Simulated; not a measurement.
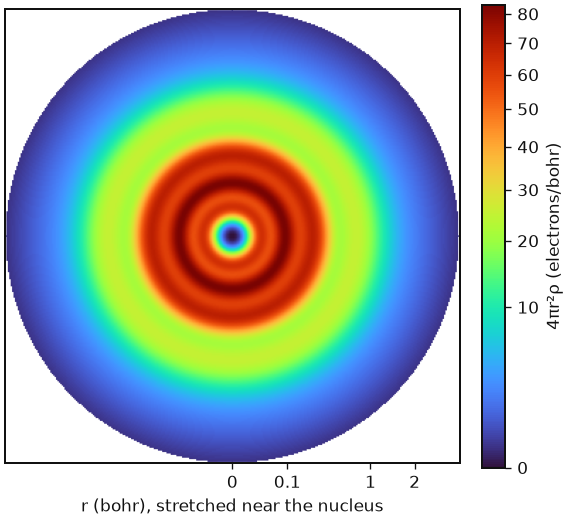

Fig. 1: The radial density 4πr²ρ as a disc about the nucleus, with the radius drawn as r to the power 0.4. There are 4 maxima, at r = 0.0217, 0.0918, 0.260 and 0.765 bohr, parted by minima at 0.0409, 0.174 and 0.555 bohr, inside which lie 2.0, 11.4 and 29.0 electrons. The configuration has 5 principal shells, so not every shell has a maximum of its own.

# Atomic calculation, with input and output: Sb³⁺

System: Sb³⁺ (Z = 51, 48 electrons) in the configuration [Kr] 4d10 5s2.
Method: non-relativistic Kohn-Sham, r2SCAN, spin-polarised, spherical densities, point nucleus (the in-house radial solver).

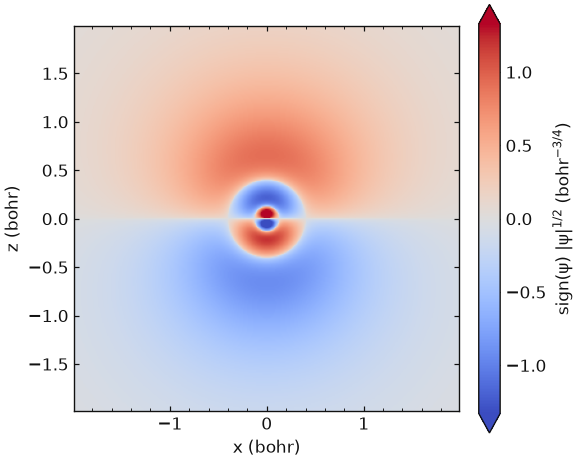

Fig. 2: The 4p(z) orbital. The radial function comes from the spherical calculation and is multiplied by a real spherical harmonic; the overall sign is chosen so that the largest lobe of P(r) is positive. In the xz plane through the nucleus, the colour gives the signed square root of ψ. It has the nodal plane xy and 2 radial nodes, at r = 0.130 and 0.402 bohr. The outermost maximum of P² lies at 0.775 bohr, ⟨r⟩ = 0.865 bohr, 90 % of the charge lies within 1.27 bohr, and the eigenvalue is −131.4 eV, with 6 electrons in the shell.

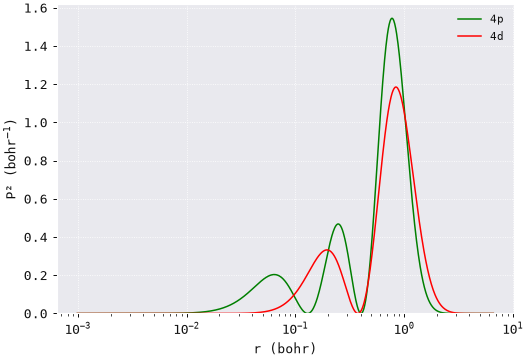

Fig. 3: The radial probability densities P² of 4d and 4p. 4p: outer maximum at 0.775 bohr, ⟨r⟩ = 0.865 bohr, 2 nodes, eigenvalue −131.4 eV; 4d: outer maximum at 0.842 bohr, ⟨r⟩ = 1.01 bohr, 1 node, eigenvalue −65.2 eV.

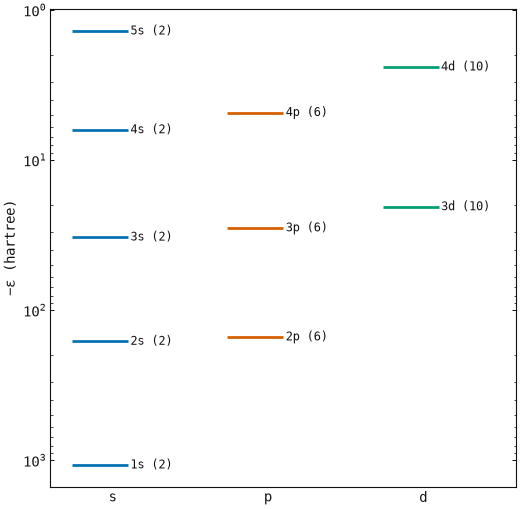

Fig. 4: All occupied levels, on a logarithmic scale of binding energy, are drawn by angular momentum (occupations in brackets). The highest occupied level is 5s at −1.38 hartree. The highest 6 occupied levels, from the top down, are 5s (−1.38 hartree), 4d (−2.40 hartree), 4p (−4.83 hartree), 4s (−6.28 hartree), 3d (−20.48 hartree), 3p (−28.35 hartree).

These pictures come from the run below.

### The input
```
Z 51
configuration [Kr] 4d10 5s2
relativity non-relativistic
functional r2scan,r2scan
spin polarised
nucleus point
```

Energies in input and log are in hartree, lengths in bohr.

### The program's output
```
1s      1   1.0000       -1075.01240004
2s      1   1.0000        -161.25863540
2p      1   3.0000        -151.03251327
3s      1   1.0000         -32.61031879
3p      1   3.0000         -28.34981158
3d      1   5.0000         -20.47704000
4s      1   1.0000          -6.28329400
4p      1   3.0000          -4.82944461
4d      1   5.0000          -2.39675620
5s      1   1.0000          -1.38130706
1s      2   1.0000       -1075.01240004
2s      2   1.0000        -161.25863540
2p      2   3.0000        -151.03251327
3s      2   1.0000         -32.61031879
3p      2   3.0000         -28.34981158
3d      2   5.0000         -20.47704000
4s      2   1.0000          -6.28329400
4p      2   3.0000          -4.82944461
4d      2   5.0000          -2.39675620
5s      2   1.0000          -1.38130706
Etot -6314.142674273366
Ekin 6311.812269166049
Encl -14952.340922107996
Eh 2491.8292160805922
Exc -165.44323741201146
err 2.2974901007294535e-06
it 11
```

### Results in brief

- outcome: converged
- total energy: −6314.1427 hartree
- kinetic energy: 6311.8123 hartree
- electron–nucleus energy: −14952.3409 hartree
- Hartree energy: 2491.8292 hartree
- exchange–correlation energy: −165.443237 hartree
- radius at density 0.001 e/bohr³: 3.52 bohr
- SCF iterations: 11
- hardware: 1 CPU thread, shared host

### Notes

Relativity is left out, which matters for an atom this heavy.

The run behind this took 0.29 s of wall time on one thread (processor not recorded).
